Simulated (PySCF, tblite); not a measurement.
# AuCl₂−, a complex of two parts: infrared bands, NMR shifts, interaction energy and spin-spin couplings, part 2 of 3

tblite 0.8.0 and PySCF 2.14.0. Atoms count from 0, parts from 1.

## 6. Interaction energy: PBE0-D3(BJ)/def2-TZVPD

Job settings and geometry (Å):

```
{"job": {"kind": "inter", "xc": "PBE0", "basis": "def2-TZVPD", "disp": "d3bj", "pairs": false}, "charge": -1, "multiplicity": 1, "parts": [{"atoms": "0-1", "charge": 0, "multiplicity": 1}, {"atoms": "2-2", "charge": -1, "multiplicity": 1}]}
Cl     1.072933     0.445483     0.634052
Au    -0.264374    -1.089747    -0.497225
Cl    -1.615886    -2.612707    -1.625677
```

Level: PBE0-D3(BJ)/def2-TZVPD interaction energy, counterpoise and uncorrected, gas phase.

The log of the run:

```text
part 1, own basis, geometry of the cluster
coarse grid: 15256 points
cycle   1  E = -594.9667405596  dE = -1.486e+01  |g| = 2.053e+00  |ddm| = 8.855e+00
cycle   2  E = -575.7867823532  dE =  1.918e+01  |g| = 5.727e+00  |ddm| = 1.573e+01
cycle   3  E = -595.5162824228  dE = -1.973e+01  |g| = 9.421e-01  |ddm| = 1.550e+01
cycle   4  E = -595.6799503084  dE = -1.637e-01  |g| = 6.820e-01  |ddm| = 2.403e+00
cycle   5  E = -595.7973308857  dE = -1.174e-01  |g| = 1.501e-01  |ddm| = 6.722e-01
cycle   6  E = -595.8018512995  dE = -4.520e-03  |g| = 3.232e-02  |ddm| = 1.305e-01
cycle   7  E = -595.8020767844  dE = -2.255e-04  |g| = 7.608e-03  |ddm| = 3.190e-02
cycle   8  E = -595.8020891069  dE = -1.232e-05  |g| = 2.253e-03  |ddm| = 8.529e-03
cycle   9  E = -595.8020902890  dE = -1.182e-06  |g| = 7.725e-04  |ddm| = 2.263e-03
final grid: 27336 points
cycle  10  E = -595.8021090379  dE =  4.495e-08  |g| = 9.435e-04  |ddm| = 1.660e-03
cycle  11  E = -595.8021086670  dE =  3.710e-07  |g| = 1.491e-03  |ddm| = 3.031e-03
cycle  12  E = -595.8021092944  dE = -6.275e-07  |g| = 1.858e-04  |ddm| = 1.814e-03
cycle  13  E = -595.8021093001  dE = -5.704e-09  |g| = 9.653e-06  |ddm| = 1.329e-04
cycle  14  E = -595.8021093002  dE = -1.089e-10  |g| = 8.427e-06  |ddm| = 4.400e-05
converged SCF energy = -595.8021093002

part 2, own basis, geometry of the cluster
coarse grid: 1624 points
cycle   1  E = -460.0651063039  dE = -1.468e-01  |g| = 3.999e-01  |ddm| = 3.589e-01
cycle   2  E = -460.0159986617  dE =  4.911e-02  |g| = 6.270e-01  |ddm| = 1.079e+00
cycle   3  E = -460.1288521105  dE = -1.129e-01  |g| = 2.315e-02  |ddm| = 5.793e-01
cycle   4  E = -460.1289626290  dE = -1.105e-04  |g| = 4.270e-03  |ddm| = 2.034e-02
cycle   5  E = -460.1289667731  dE = -4.144e-06  |g| = 7.187e-04  |ddm| = 3.860e-03
final grid: 11752 points
cycle   6  E = -460.1297714886  dE = -3.880e-06  |g| = 1.716e-03  |ddm| = 3.727e-03
cycle   7  E = -460.1297714241  dE =  6.452e-08  |g| = 1.365e-03  |ddm| = 1.846e-03
cycle   8  E = -460.1297717503  dE = -3.262e-07  |g| = 2.300e-04  |ddm| = 1.252e-03
cycle   9  E = -460.1297717656  dE = -1.527e-08  |g| = 4.099e-06  |ddm| = 2.269e-04
cycle  10  E = -460.1297717656  dE = -5.002e-12  |g| = 7.540e-08  |ddm| = 5.171e-06
converged SCF energy = -460.1297717656

part 1, own basis, relaxed alone
coarse grid: 15256 points
cycle   1  E = -594.9919927754  dE = -1.490e+01  |g| = 2.041e+00  |ddm| = 8.926e+00
cycle   2  E = -576.4839878000  dE =  1.851e+01  |g| = 5.760e+00  |ddm| = 1.817e+01
cycle   3  E = -595.5578965693  dE = -1.907e+01  |g| = 8.874e-01  |ddm| = 1.797e+01
cycle   4  E = -595.7021752309  dE = -1.443e-01  |g| = 6.319e-01  |ddm| = 2.210e+00
cycle   5  E = -595.8006678573  dE = -9.849e-02  |g| = 1.327e-01  |ddm| = 6.255e-01
cycle   6  E = -595.8040514681  dE = -3.384e-03  |g| = 2.731e-02  |ddm| = 1.150e-01
cycle   7  E = -595.8041962223  dE = -1.448e-04  |g| = 6.777e-03  |ddm| = 2.480e-02
cycle   8  E = -595.8042065029  dE = -1.028e-05  |g| = 2.141e-03  |ddm| = 7.146e-03
cycle   9  E = -595.8042074581  dE = -9.552e-07  |g| = 7.097e-04  |ddm| = 2.337e-03
final grid: 27336 points
cycle  10  E = -595.8042674374  dE =  2.908e-08  |g| = 8.720e-04  |ddm| = 1.592e-03
cycle  11  E = -595.8042671243  dE =  3.131e-07  |g| = 1.394e-03  |ddm| = 2.828e-03
cycle  12  E = -595.8042676567  dE = -5.324e-07  |g| = 1.506e-04  |ddm| = 1.638e-03
cycle  13  E = -595.8042676603  dE = -3.630e-09  |g| = 1.208e-05  |ddm| = 1.069e-04
cycle  14  E = -595.8042676605  dE = -1.099e-10  |g| = 1.099e-05  |ddm| = 3.640e-05
converged SCF energy = -595.8042676605

part 2, own basis, relaxed alone: E = -460.1297717656 (as before)

cluster
final grid: 39088 points
cycle   1  E = -1056.0404750307  dE = -9.674e-02  |g| = 2.130e-01  |ddm| = 1.173e+00
cycle   2  E = -1056.0382129638  dE =  2.262e-03  |g| = 2.499e-01  |ddm| = 4.181e-01
cycle   3  E = -1056.0540703125  dE = -1.586e-02  |g| = 3.033e-02  |ddm| = 2.378e-01
cycle   4  E = -1056.0542469930  dE = -1.767e-04  |g| = 1.191e-02  |ddm| = 3.484e-02
cycle   5  E = -1056.0542762227  dE = -2.923e-05  |g| = 5.608e-03  |ddm| = 1.420e-02
cycle   6  E = -1056.0542813972  dE = -5.175e-06  |g| = 1.588e-03  |ddm| = 6.766e-03
cycle   7  E = -1056.0542820468  dE = -6.496e-07  |g| = 3.148e-04  |ddm| = 1.616e-03
cycle   8  E = -1056.0542820662  dE = -1.944e-08  |g| = 7.774e-05  |ddm| = 4.121e-04
cycle   9  E = -1056.0542820676  dE = -1.357e-09  |g| = 1.889e-05  |ddm| = 8.553e-05
cycle  10  E = -1056.0542820677  dE = -9.868e-11  |g| = 3.107e-06  |ddm| = 2.454e-05
converged SCF energy = -1056.0542820677

part 1 in the basis of the cluster
final grid: 39088 points
cycle   1  E = -595.8025490114  dE = -4.431e-04  |g| = 2.434e-03  |ddm| = 3.670e-01
cycle   2  E = -595.8025503001  dE = -1.289e-06  |g| = 2.151e-03  |ddm| = 2.021e-02
cycle   3  E = -595.8025511028  dE = -8.027e-07  |g| = 6.880e-04  |ddm| = 3.006e-03
cycle   4  E = -595.8025512006  dE = -9.781e-08  |g| = 3.277e-04  |ddm| = 1.112e-03
cycle   5  E = -595.8025512252  dE = -2.456e-08  |g| = 4.782e-05  |ddm| = 4.808e-04
cycle   6  E = -595.8025512258  dE = -6.029e-10  |g| = 2.367e-05  |ddm| = 7.099e-05
converged SCF energy = -595.8025512258

part 2 in the basis of the cluster
final grid: 39088 points
cycle   1  E = -460.1294469972  dE = -1.194e-04  |g| = 3.084e-03  |ddm| = 9.492e-02
cycle   2  E = -460.1294465158  dE =  4.814e-07  |g| = 3.839e-03  |ddm| = 9.789e-03
cycle   3  E = -460.1294501610  dE = -3.645e-06  |g| = 1.553e-04  |ddm| = 3.371e-03
cycle   4  E = -460.1294501699  dE = -8.971e-09  |g| = 3.430e-05  |ddm| = 6.036e-04
cycle   5  E = -460.1294501704  dE = -4.978e-10  |g| = 1.025e-06  |ddm| = 1.693e-04
converged SCF energy = -460.1294501704

Interaction energy (kcal/mol)
  counterpoise      -77.635
  uncorrected       -77.991
  dispersion part    -0.902
  deformation         1.356
  binding           -76.278

Decomposition of the uncorrected value (kcal/mol)
  electrostatic    -113.343
  Pauli             105.626
  orbital           -69.372
  dispersion         -0.902

Charge of each part in the cluster: -0.235 -0.765
```

Wall time 14 s (1 thread of Arm Neoverse N1, shared host); peak memory 0.46 GiB.

Contacts at this geometry (a selection, picked against the atoms' radii; other short pairs can be missing):

```
    atoms  distance (Å)  kind (by distance and angle)  angle (°)
Au1···Cl2          2.33              bonding distance          –
```

The decomposition goes in steps from the parts' own densities: electrostatics between them unchanged, then the rise on making their orbitals orthogonal (called Pauli here; it holds the exchange-correlation between the parts too, so it can be small or negative at long range), then orbital relaxation, then the dispersion term. Charges of the parts share the cluster's density out in proportion to the parts' own densities.

The SCF energies in the log hold no dispersion term; the tabulated energies do.

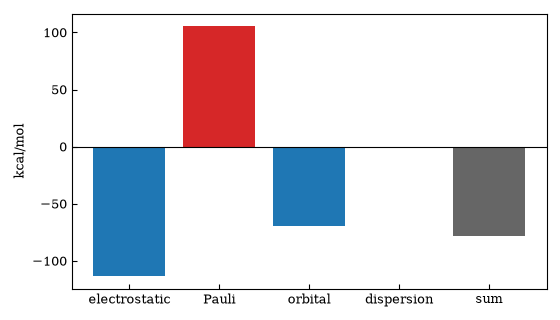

The terms of the uncorrected interaction energy.

The parts:

```
part    SMILES  deformation (kcal/mol)  HOMO alone (eV)  charge in the cluster (e)
   1  [Cl][Au]                    1.36            -8.04                     -0.235
   2     [Cl-]                    0.00            -1.04                     -0.765
```

## 7. Indirect couplings: B3LYP/def2-TZVP+pcJ-1

Job settings and geometry (Å):

```
{"job": {"kind": "j", "xc": "B3LYP", "basis": "pcJ-1"}, "charge": -1, "multiplicity": 1, "parts": [{"atoms": "0-1", "charge": 0, "multiplicity": 1}, {"atoms": "2-2", "charge": -1, "multiplicity": 1}]}
Cl     1.072933     0.445483     0.634052
Au    -0.264374    -1.089747    -0.497225
Cl    -1.615886    -2.612707    -1.625677
```

Method: B3LYP/pcJ-1 Au:def2-TZVP indirect spin-spin coupling, non-relativistic, gas phase.

The log of the run:

```text
coarse grid: 21568 points
cycle   1  E = -1049.5635005503  dE = -3.141e+01  |g| = 2.254e+00  |ddm| = 8.104e+00
cycle   2  E = -1035.4485960228  dE =  1.411e+01  |g| = 5.626e+00  |ddm| = 1.219e+01
cycle   3  E = -1050.3768428525  dE = -1.493e+01  |g| = 9.636e-01  |ddm| = 1.172e+01
cycle   4  E = -1050.5762732413  dE = -1.994e-01  |g| = 3.750e-01  |ddm| = 1.579e+00
cycle   5  E = -1050.6042813028  dE = -2.801e-02  |g| = 8.669e-02  |ddm| = 4.246e-01
cycle   6  E = -1050.6055022070  dE = -1.221e-03  |g| = 1.088e-02  |ddm| = 6.927e-02
cycle   7  E = -1050.6055259047  dE = -2.370e-05  |g| = 2.221e-03  |ddm| = 9.251e-03
cycle   8  E = -1050.6055274075  dE = -1.503e-06  |g| = 3.559e-04  |ddm| = 2.875e-03
final grid: 39088 points
cycle   9  E = -1050.6055679996  dE = -2.122e-08  |g| = 4.616e-04  |ddm| = 1.008e-03
cycle  10  E = -1050.6055679726  dE =  2.704e-08  |g| = 6.142e-04  |ddm| = 8.657e-04
cycle  11  E = -1050.6055680375  dE = -6.496e-08  |g| = 8.272e-05  |ddm| = 5.194e-04
cycle  12  E = -1050.6055680391  dE = -1.524e-09  |g| = 3.977e-06  |ddm| = 8.023e-05
cycle  13  E = -1050.6055680391  dE = -4.775e-12  |g| = 1.922e-06  |ddm| = 5.866e-06
converged SCF energy = -1050.6055680391
```

Wall time 3.4 s (1 thread of Arm Neoverse N1, shared host); peak memory 0.39 GiB.

**What went wrong.** The molecule has no pair of nuclei on the program's list of magnetic isotopes, so there is nothing to couple.

## 8. Harmonic vibrations: PBE0-D3(BJ)/def2-SVPD

Job settings and geometry (Å):

```
{"job": {"kind": "irdft", "xc": "PBE0", "basis": "def2-SVPD", "disp": "d3bj", "grid": 2}, "charge": -1, "multiplicity": 1, "parts": [{"atoms": "0-1", "charge": 0, "multiplicity": 1}, {"atoms": "2-2", "charge": -1, "multiplicity": 1}]}
Cl     1.072933     0.445483     0.634052
Au    -0.264374    -1.089747    -0.497225
Cl    -1.615886    -2.612707    -1.625677
```

With the program's defaults for keys left out, this is: PBE0-D3(BJ)/def2-SVPD harmonic vibrations by differences of gradients, gas phase.

The log of the run:

```text
coarse grid: 21568 points
cycle   1  E = -1054.6761713703  dE = -1.090e+01  |g| = 1.931e+00  |ddm| = 1.017e+01
cycle   2  E = -1033.2343786622  dE =  2.144e+01  |g| = 5.472e+00  |ddm| = 1.185e+02
cycle   3  E = -1055.3387060025  dE = -2.210e+01  |g| = 1.141e+00  |ddm| = 1.186e+02
cycle   4  E = -1055.7020562366  dE = -3.634e-01  |g| = 4.027e-01  |ddm| = 2.038e+00
cycle   5  E = -1055.7432804750  dE = -4.122e-02  |g| = 1.037e-01  |ddm| = 7.157e-01
cycle   6  E = -1055.7460285805  dE = -2.748e-03  |g| = 1.401e-02  |ddm| = 1.468e-01
cycle   7  E = -1055.7460858286  dE = -5.725e-05  |g| = 3.759e-03  |ddm| = 1.510e-02
cycle   8  E = -1055.7460891817  dE = -3.353e-06  |g| = 9.428e-04  |ddm| = 5.159e-03
final grid: 39088 points
cycle   9  E = -1055.7461028643  dE =  6.473e-08  |g| = 1.096e-03  |ddm| = 2.065e-03
cycle  10  E = -1055.7461026579  dE =  2.064e-07  |g| = 1.451e-03  |ddm| = 2.509e-03
cycle  11  E = -1055.7461031189  dE = -4.611e-07  |g| = 1.250e-04  |ddm| = 1.522e-03
cycle  12  E = -1055.7461031231  dE = -4.162e-09  |g| = 1.562e-05  |ddm| = 1.406e-04
cycle  13  E = -1055.7461031231  dE = -4.957e-11  |g| = 1.663e-06  |ddm| = 1.701e-05
converged SCF energy = -1055.7461031231

mode    cm-1     km/mol
  1      96.4      7.22
  2      97.3      7.22
  3     297.4      0.03
  4     320.0     70.87
```

Run time: 2.1 min. Hardware: 1 thread of Arm Neoverse N1, shared host; peak memory 0.4 GiB.

The strongest bands and the atoms that carry them:

```
cm⁻¹  km/mol                         atoms
  96     7.2  Cl2 37 %, Cl0 37 %, Au1 26 %
  97     7.2  Cl2 37 %, Cl0 37 %, Au1 26 %
 320    70.9  Cl2 39 %, Cl0 35 %, Au1 26 %
```

Strongest bands of the parts alone (cm⁻¹, km/mol): part 1: 348 (11).

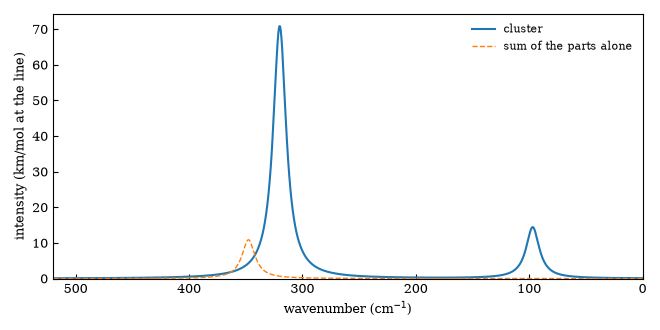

Infrared spectrum, unscaled, lines 14 cm⁻¹ wide, with the parts alone dashed.

On forming the cluster at 298.15 K and 1 atm (harmonic, kcal/mol): zero-point energy +0.66, all enthalpy terms beyond the electronic energy +0.40, −TΔS +8.29.

## 9. Counterpoise and decomposition: PBE-D3(BJ)/def2-TZVPD

Job settings and geometry (Å):

```
{"job": {"kind": "inter", "xc": "PBE", "basis": "def2-TZVPD", "disp": "d3bj"}, "charge": -1, "multiplicity": 1, "parts": [{"atoms": "0-1", "charge": 0, "multiplicity": 1}, {"atoms": "2-2", "charge": -1, "multiplicity": 1}]}
Cl     1.072933     0.445483     0.634052
Au    -0.264374    -1.089747    -0.497225
Cl    -1.615886    -2.612707    -1.625677
```

Level: PBE-D3(BJ)/def2-TZVPD interaction energy, counterpoise and uncorrected, gas phase.

The log of the run:

```text
part 1, own basis, geometry of the cluster
coarse grid: 15256 points
cycle   1  E = -594.5717553602  dE = -1.427e+01  |g| = 2.378e+00  |ddm| = 9.082e+00
cycle   2  E = -570.8915347584  dE =  2.368e+01  |g| = 5.729e+00  |ddm| = 9.813e+00
cycle   3  E = -594.2618013680  dE = -2.337e+01  |g| = 1.920e+00  |ddm| = 9.574e+00
cycle   4  E = -595.4970999841  dE = -1.235e+00  |g| = 1.158e+00  |ddm| = 4.177e+00
cycle   5  E = -595.7686190698  dE = -2.715e-01  |g| = 4.429e-01  |ddm| = 1.569e+00
cycle   6  E = -595.8100063865  dE = -4.139e-02  |g| = 9.574e-02  |ddm| = 8.146e-01
cycle   7  E = -595.8122500717  dE = -2.244e-03  |g| = 6.297e-02  |ddm| = 3.126e-01
cycle   8  E = -595.8136436230  dE = -1.394e-03  |g| = 7.295e-03  |ddm| = 9.051e-02
cycle   9  E = -595.8136615522  dE = -1.793e-05  |g| = 1.855e-03  |ddm| = 1.677e-02
cycle  10  E = -595.8136624224  dE = -8.702e-07  |g| = 2.431e-04  |ddm| = 1.634e-03
final grid: 27336 points
cycle  11  E = -595.8136857786  dE =  4.694e-08  |g| = 5.549e-04  |ddm| = 1.586e-03
cycle  12  E = -595.8136850466  dE =  7.321e-07  |g| = 1.582e-03  |ddm| = 3.437e-03
cycle  13  E = -595.8136858881  dE = -8.415e-07  |g| = 1.205e-04  |ddm| = 2.406e-03
cycle  14  E = -595.8136858910  dE = -2.903e-09  |g| = 2.804e-05  |ddm| = 1.249e-04
cycle  15  E = -595.8136858911  dE = -1.507e-10  |g| = 4.199e-06  |ddm| = 2.551e-05
converged SCF energy = -595.8136858911

part 2, own basis, geometry of the cluster
coarse grid: 1624 points
cycle   1  E = -460.0184454166  dE = -9.590e-02  |g| = 4.310e-01  |ddm| = 3.678e-01
cycle   2  E = -459.5970772381  dE =  4.214e-01  |g| = 1.211e+00  |ddm| = 1.741e+00
cycle   3  E = -460.0934957113  dE = -4.964e-01  |g| = 3.628e-02  |ddm| = 1.264e+00
cycle   4  E = -460.0936273391  dE = -1.316e-04  |g| = 1.817e-02  |ddm| = 4.092e-02
cycle   5  E = -460.0937430566  dE = -1.157e-04  |g| = 1.532e-03  |ddm| = 1.850e-02
cycle   6  E = -460.0937436208  dE = -5.642e-07  |g| = 4.167e-04  |ddm| = 1.000e-03
final grid: 11752 points
cycle   7  E = -460.0944116156  dE = -5.194e-06  |g| = 1.738e-03  |ddm| = 3.630e-03
cycle   8  E = -460.0944110268  dE =  5.888e-07  |g| = 2.033e-03  |ddm| = 2.594e-03
cycle   9  E = -460.0944118668  dE = -8.400e-07  |g| = 4.694e-04  |ddm| = 2.187e-03
cycle  10  E = -460.0944119394  dE = -7.256e-08  |g| = 1.386e-05  |ddm| = 4.791e-04
cycle  11  E = -460.0944119395  dE = -7.117e-11  |g| = 1.021e-07  |ddm| = 1.593e-05
converged SCF energy = -460.0944119395

part 1, own basis, relaxed alone
coarse grid: 15256 points
cycle   1  E = -594.6124338553  dE = -1.432e+01  |g| = 2.367e+00  |ddm| = 9.166e+00
cycle   2  E = -571.5400735920  dE =  2.307e+01  |g| = 5.720e+00  |ddm| = 1.032e+01
cycle   3  E = -594.3083489915  dE = -2.277e+01  |g| = 1.892e+00  |ddm| = 1.014e+01
cycle   4  E = -595.4838805630  dE = -1.176e+00  |g| = 1.192e+00  |ddm| = 4.221e+00
cycle   5  E = -595.7864011505  dE = -3.025e-01  |g| = 3.698e-01  |ddm| = 1.482e+00
cycle   6  E = -595.8140928843  dE = -2.769e-02  |g| = 6.980e-02  |ddm| = 6.629e-01
cycle   7  E = -595.8145645406  dE = -4.717e-04  |g| = 5.461e-02  |ddm| = 2.264e-01
cycle   8  E = -595.8155653715  dE = -1.001e-03  |g| = 4.860e-03  |ddm| = 8.124e-02
cycle   9  E = -595.8155701093  dE = -4.738e-06  |g| = 1.817e-03  |ddm| = 8.143e-03
final grid: 27336 points
cycle  10  E = -595.8156470112  dE =  5.799e-07  |g| = 2.496e-03  |ddm| = 3.472e-03
cycle  11  E = -595.8156430813  dE =  3.930e-06  |g| = 4.737e-03  |ddm| = 7.108e-03
cycle  12  E = -595.8156480296  dE = -4.948e-06  |g| = 1.062e-03  |ddm| = 6.389e-03
cycle  13  E = -595.8156484065  dE = -3.768e-07  |g| = 1.206e-04  |ddm| = 1.641e-03
cycle  14  E = -595.8156484100  dE = -3.521e-09  |g| = 1.230e-05  |ddm| = 1.352e-04
cycle  15  E = -595.8156484100  dE = -4.604e-11  |g| = 4.029e-06  |ddm| = 2.035e-05
converged SCF energy = -595.8156484100

part 2, own basis, relaxed alone: E = -460.0944119395 (as before)

cluster
final grid: 39088 points
cycle   1  E = -1055.9850866971  dE = -7.510e-02  |g| = 3.445e-01  |ddm| = 1.625e+00
cycle   2  E = -1055.8996809495  dE =  8.541e-02  |g| = 6.500e-01  |ddm| = 1.047e+00
cycle   3  E = -1056.0264013618  dE = -1.267e-01  |g| = 1.028e-01  |ddm| = 6.924e-01
cycle   4  E = -1056.0289330312  dE = -2.532e-03  |g| = 4.619e-02  |ddm| = 1.416e-01
cycle   5  E = -1056.0293531162  dE = -4.201e-04  |g| = 1.922e-02  |ddm| = 5.072e-02
cycle   6  E = -1056.0294218231  dE = -6.871e-05  |g| = 4.991e-03  |ddm| = 2.287e-02
cycle   7  E = -1056.0294284325  dE = -6.609e-06  |g| = 6.748e-04  |ddm| = 5.336e-03
cycle   8  E = -1056.0294285323  dE = -9.979e-08  |g| = 1.526e-04  |ddm| = 6.584e-04
cycle   9  E = -1056.0294285368  dE = -4.511e-09  |g| = 5.190e-05  |ddm| = 1.730e-04
cycle  10  E = -1056.0294285375  dE = -6.962e-10  |g| = 9.094e-06  |ddm| = 5.384e-05
converged SCF energy = -1056.0294285375

part 1 in the basis of the cluster
final grid: 39088 points
cycle   1  E = -595.8141669587  dE = -4.862e-04  |g| = 2.538e-03  |ddm| = 4.315e-01
cycle   2  E = -595.8141651682  dE =  1.790e-06  |g| = 3.856e-03  |ddm| = 7.433e-03
cycle   3  E = -595.8141680014  dE = -2.833e-06  |g| = 1.323e-03  |ddm| = 5.859e-03
cycle   4  E = -595.8141685304  dE = -5.290e-07  |g| = 3.147e-04  |ddm| = 2.631e-03
cycle   5  E = -595.8141685576  dE = -2.719e-08  |g| = 1.022e-04  |ddm| = 4.218e-04
cycle   6  E = -595.8141685599  dE = -2.242e-09  |g| = 2.506e-05  |ddm| = 1.189e-04
cycle   7  E = -595.8141685600  dE = -9.697e-11  |g| = 8.768e-06  |ddm| = 2.844e-05
converged SCF energy = -595.8141685600

part 2 in the basis of the cluster
final grid: 39088 points
cycle   1  E = -460.0938930605  dE = -1.434e-04  |g| = 6.981e-03  |ddm| = 1.014e-01
cycle   2  E = -460.0938548097  dE =  3.825e-05  |g| = 1.405e-02  |ddm| = 2.211e-02
cycle   3  E = -460.0939107688  dE = -5.596e-05  |g| = 1.003e-03  |ddm| = 1.289e-02
cycle   4  E = -460.0939111369  dE = -3.682e-07  |g| = 5.854e-05  |ddm| = 1.118e-03
cycle   5  E = -460.0939111382  dE = -1.229e-09  |g| = 1.678e-06  |ddm| = 7.377e-05
cycle   6  E = -460.0939111382  dE =  2.842e-13  |g| = 1.424e-06  |ddm| = 2.075e-06
converged SCF energy = -460.0939111382

Interaction energy (kcal/mol)
  counterpoise      -77.070
  uncorrected       -77.478
  dispersion part    -0.923
  deformation         1.234
  binding           -75.836

Decomposition of the uncorrected value (kcal/mol)
  electrostatic    -113.251
  Pauli             111.644
  orbital           -74.948
  dispersion         -0.923

Charge of each part in the cluster: -0.258 -0.742
```

Run time: 17 s. Hardware: 1 thread of Arm Neoverse N1, shared host; peak memory 0.4 GiB.

Counterpoise interaction energy: -77.07 kcal/mol.

(Part 2 of 3 ends here.)
